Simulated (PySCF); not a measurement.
**C₄H₈AlBO₂: density, localisation and related maps**

Input file:

```
{"job": {"kind": "nmr", "xc": "PBE0", "basis": "pcSseg-1"}, "charge": 0, "multiplicity": 1}
B      3.909708    -0.234476    -0.632455
C      2.416576     0.051711    -0.346942
C      1.547347    -0.867657     0.112943
Al    -0.315843    -0.353612     0.423300
O     -1.070660     1.153373     0.159117
C     -2.429125     1.103367     0.504647
C     -2.809249    -0.327992     1.034830
O     -1.690238    -1.173759     1.007730
H      4.338322    -1.308539    -0.458517
H      4.608033     0.618022    -1.022459
H      2.019445     1.048684    -0.520216
H      1.898180    -1.879161     0.302685
H     -2.626579     1.850426     1.279962
H     -3.030228     1.343302    -0.378101
H     -3.596496    -0.758479     0.408300
H     -3.176790    -0.256267     2.063293
```

Run with:

```sh
OMP_NUM_THREADS=1 python probes_run.py task.json out
```

Geometry: GFN2-xTB.

Method: PBE0/pcSseg-1, SCF density, gas phase, non-relativistic (PySCF 2.14.0).

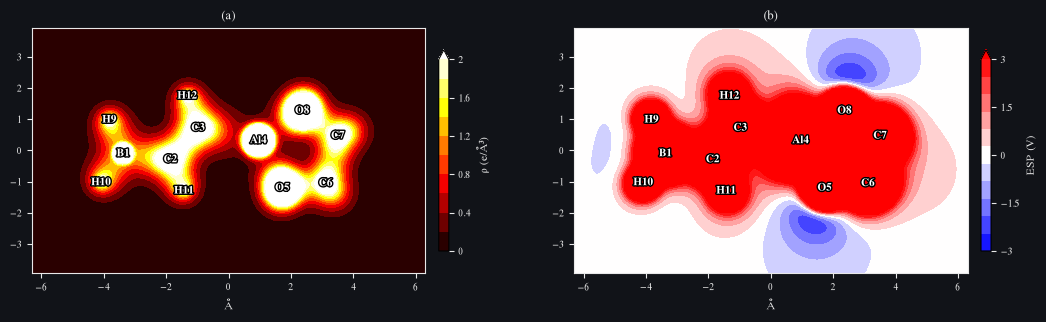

Figure 1. (a) total electron density; (b) molecular electrostatic potential on the plane of atoms O5, Al4 and O8.

> Read the bonding off the picture.

The section cuts through B, C, Al, O and H sites.
C–C (1.35 Å): ρ at the midpoint is about 2.2 e/Å³.
C–O (1.40 Å): ρ at the midpoint is about 2.1 e/Å³, with its minimum of 1.8 e/Å³ about 0.5 Å from C.
C–B (1.55 Å): ρ is about 1.5 e/Å³ halfway.
Al–O (1.70 Å): ρ at the midpoint is about 0.89 e/Å³.
C–Al (1.96 Å): the density is about 0.72 e/Å³ at the midpoint.
In this plane, outside the dense part of the molecule, the potential is most negative (−2.3 V) near O8.

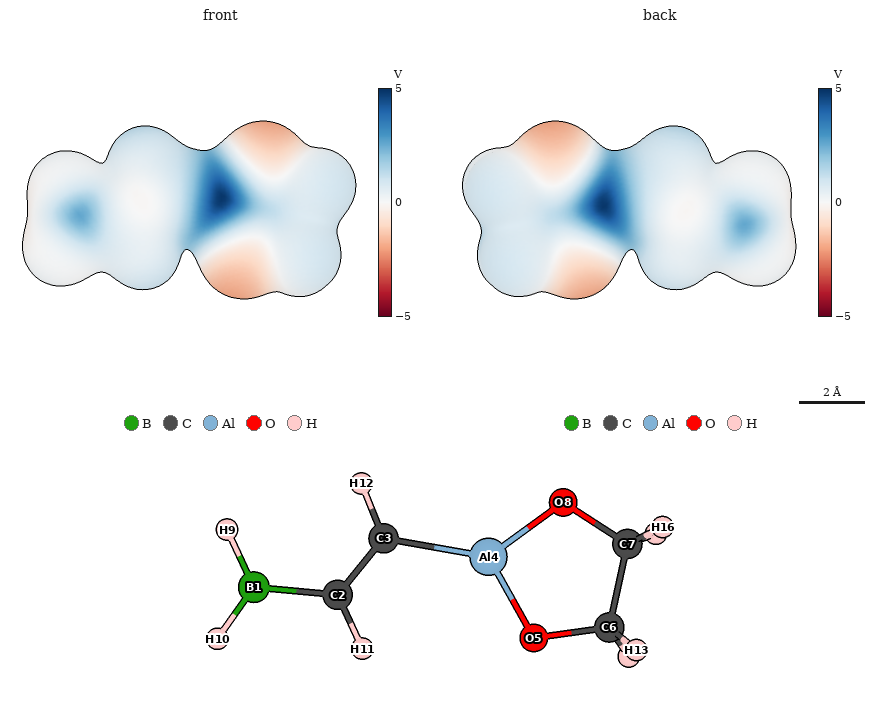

Figure 2. The electrostatic potential painted on the density surface at 0.004 e/bohr³, seen from the front and from behind; red is negative and blue positive. The bare structure is drawn below in the same view.

> Describe the electrostatic potential map.

The most negative region (about −1.9 V, or −44 kcal/mol for a unit charge) lies over O5 and O8, the most positive (about +4.6 V, or +106 kcal/mol for a unit charge) over Al4.

> How polar is the molecule by this calculation?

Its dipole moment is 0.43 D.

The PBE0/pcSseg-1 NMR shielding run behind this (16 atoms in its input) took 40 s of wall time on one thread of Arm Neoverse V1, with a peak memory of 0.82 GiB. The host was shared with other jobs, which can slow a run.
